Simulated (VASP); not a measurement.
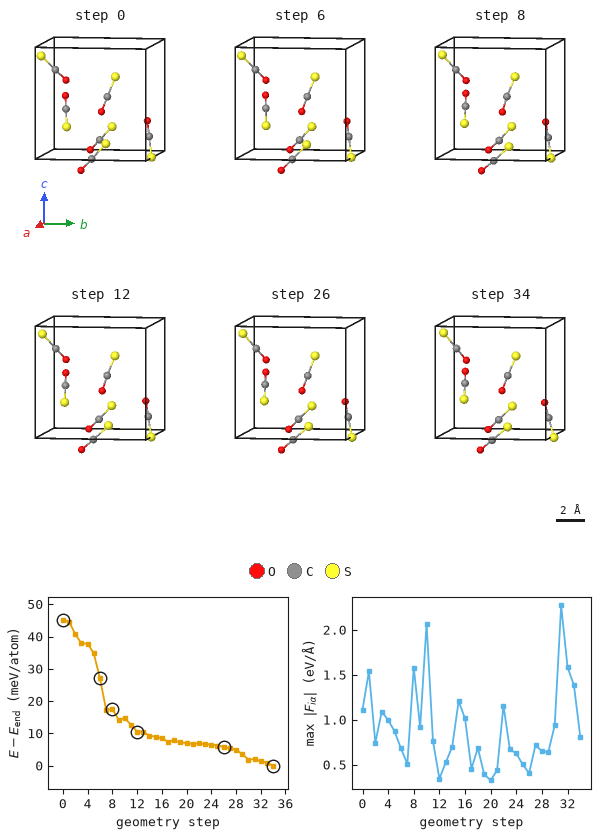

Frames of a relaxation of an amorphous cell of composition CSO, marked on the history of the run. Style: ball-and-stick. Shown: the cell of the calculation, from a free direction.

The run lets the atoms move in a fixed cell.

The calculation used Kohn-Sham DFT of a periodic cell, PBE with D3(BJ), VASP PAW PBE potentials, recommended (VASP 6.6.1).

The input:
```
  PREC = Accurate
  ENCUT = 520
  EDIFF = 1E-7
  ISMEAR = -1
  SIGMA = 0.02
  LREAL = Auto
  LASPH = True
  NELM = 100
  ALGO = Normal
  ISIF = 2
  LWAVE = False
  LCHARG = False
  GGA = PE
  IVDW = 12
  IBRION = 2
  NSW = 35
  EDIFFG = -0.3
```

Command:
```bash
cat potpaw_PBE.64/O/POTCAR potpaw_PBE.64/C/POTCAR potpaw_PBE.64/S/POTCAR > POTCAR
mpirun -np 1 vasp_gam > vasp.out
```

**Describe the path.**

The relaxation stopped without meeting its thresholds, so the last structure isn't shown to be converged. The energy falls by 45.1 meV per atom in 34 geometry steps. The largest force component goes from 1.1 to 0.8 eV/Å. An S atom moves most: 0.57 Å roughly along [1 −1 3]. By element the largest moves are S 0.57 Å, O 0.53 Å, C 0.42 Å. The cell doesn't change. Among the contacts that change: C–S 1.565 → 1.557 Å, C–O 1.179 → 1.183 Å. Among the angles between lasting bonds that change: O–C–S 180.0° → 177.8°. It ran on 1 thread of Intel(R) Xeon(R) Platinum 8488C (Sapphire Rapids), on a shared host. From step 0 to 6: O and S atoms move most (0.10 Å), energy −18.1 meV per atom. From step 6 to 8: an S atom moves most (0.27 Å), energy −9.5 meV per atom. From step 8 to 12: an O atom moves most (0.04 Å), energy −7.0 meV per atom. From step 12 to 26: an S atom moves most (0.12 Å), energy −4.8 meV per atom. From step 26 to 34: S atoms move most (0.14 Å), energy −5.8 meV per atom.

| step | E − E(0), meV/atom | largest force component, eV/Å |
| --- | --- | --- |
| 0 | 0.00 | 1.1141 |
| 1 | -0.48 | 1.5385 |
| 2 | -4.34 | 0.7453 |
| 3 | -7.23 | 1.0902 |
| 4 | -7.30 | 0.9980 |
| 5 | -10.36 | 0.8732 |
| 6 | -18.09 | 0.6810 |
| 7 | -27.85 | 0.5099 |
| 8 | -27.55 | 1.5812 |
| 9 | -30.80 | 0.9162 |
| 10 | -30.39 | 2.0705 |
| 11 | -32.39 | 0.7608 |
| 13 | -34.61 | 0.5263 |
| 14 | -35.86 | 0.7015 |
| 15 | -36.07 | 1.2065 |
| 16 | -36.61 | 1.0150 |
| 18 | -37.30 | 0.6861 |
| 19 | -37.91 | 0.3919 |
| 20 | -38.08 | 0.3279 |
| 21 | -38.40 | 0.4370 |
| 23 | -38.46 | 0.6704 |
| 24 | -38.56 | 0.6269 |
| 25 | -38.86 | 0.5030 |
| 26 | -39.31 | 0.4068 |
| 28 | -40.18 | 0.6487 |
| 29 | -41.48 | 0.6416 |
| 30 | -43.20 | 0.9390 |
| 31 | -43.08 | 2.2716 |
| 33 | -44.17 | 1.3832 |
| 34 | -45.10 | 0.8035 |

Limits of the set-up: the periodic images lie only 8.2 Å apart, so the values are limited by the cell's size.

Cost: the PBE+D3(BJ) relaxation behind this (18 atoms in its input) lasted 15 min of wall time on one MPI rank of Intel Xeon Platinum 8488C (Sapphire Rapids). The machine was shared, so the time is rough.
